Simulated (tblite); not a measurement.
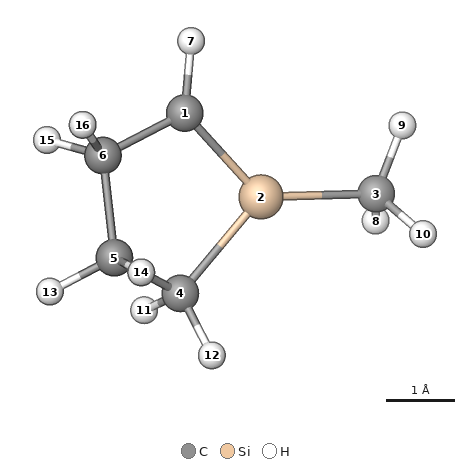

*The structure (ball-and-stick view, seen at a tilt; atoms are numbered from 1 in the order of the input).*

Bond lengths as drawn: C–C 1.47 to 1.54 Å, C–H 1.08 to 1.10 Å and C–Si 1.83 to 1.90 Å.

# C5H10Si (charge +1): frequency calculation

The run: frequency calculation of C5H10Si, charge +1, multiplicity 2, SMILES C[Si]1[CH+]CCC1. Method and program: GFN2-xTB harmonic vibrations, gas phase (tblite 0.8.0).

Input file
```
{"job": {"kind": "ir", "xc": "GFN2-xTB", "basis": "xTB"}, "charge": 1, "multiplicity": 2}
C      0.089748    -1.343773     0.177029
Si    -0.712144     0.252362     0.583728
C     -2.319332     0.753752     1.403845
C      0.713635     1.282600    -0.130439
C      1.908417     0.309189    -0.190222
C      1.425194    -1.134162    -0.404631
H     -0.297025    -2.346022     0.266931
H     -2.912354     1.383646     0.740698
H     -2.921581    -0.114318     1.670313
H     -2.131214     1.323488     2.314361
H      0.466815     1.633940    -1.134866
H      0.967509     2.171115     0.445039
H      2.604511     0.603852    -0.972907
H      2.447444     0.352926     0.757448
H      1.371654    -1.358713    -1.481321
H      2.144467    -1.865686    -0.020517
```

The first line tells a small driver script what to run in tblite; the rest is the geometry in Å.

Run on 1 CPU thread, shared host.

Launched with:
```bash
OMP_NUM_THREADS=1 python <driver script> task.json out
```

What the program printed
```
mode    cm-1     km/mol
  1      38.4      0.01
  2      96.1      0.12
  3     125.7      4.44
  4     180.3      3.37
  5     230.7     11.37
  6     388.3     29.30
  7     548.3     21.69
  8     593.8      6.03
  9     667.5     15.15
 10     734.1     23.95
 11     744.5     16.38
 12     789.8      4.85
 13     818.3     63.17
 14     865.2    122.10
 15     900.8     13.65
 16     922.9    122.37
 17     932.6     12.32
 18    1017.3     10.11
 19    1023.3      4.95
 20    1095.5      1.33
 21    1135.3      6.25
 22    1156.0     22.32
 23    1228.5      0.88
 24    1242.9      4.33
 25    1273.1     22.90
 26    1314.4      1.10
 27    1344.2     49.53
 28    1373.7     93.35
 29    1400.9     11.88
 30    1401.7     11.33
 31    1435.5     23.54
 32    1476.8     18.87
 33    2846.1      4.28
 34    2940.2      3.74
 35    2970.2      1.06
 36    2995.2      6.54
 37    3004.1      9.30
 38    3008.0     21.42
 39    3012.3     12.65
 40    3019.1      1.79
 41    3034.1      1.72
 42    3093.0      4.79
ZPE 349.421  H(298)-E 372.439  G(298)-E 264.115 kJ/mol  S 363.32 J/(mol K)
```

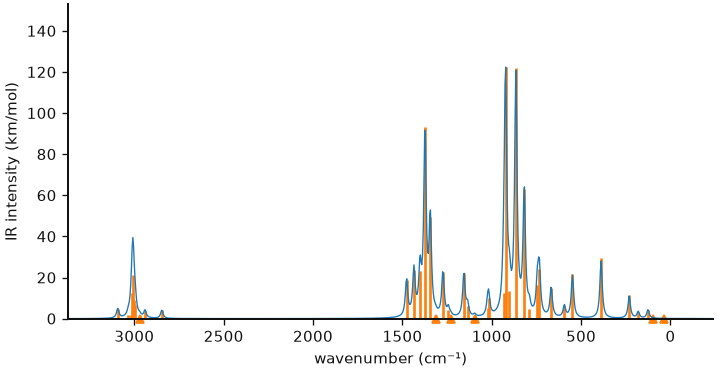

*Harmonic infrared spectrum, unscaled: sticks (degenerate modes added up, dark ones marked on the axis) with a Lorentzian envelope of 16 cm⁻¹ full width, scaled to the tallest stick.*

42 modes from 38 to 3093 cm⁻¹, none imaginary. The strongest line is at 923 cm⁻¹ (122 km/mol).

Results in brief

| quantity | value |
| --- | --- |
| outcome | converged |
| total energy | −463.5606 eV |
| zero-point energy | 83.5130 kcal/mol |
| wall time | 0.57 s |
| peak memory | 0.35 GiB |

Hardware: one thread of Arm Neoverse V1. The machine was shared with other jobs.
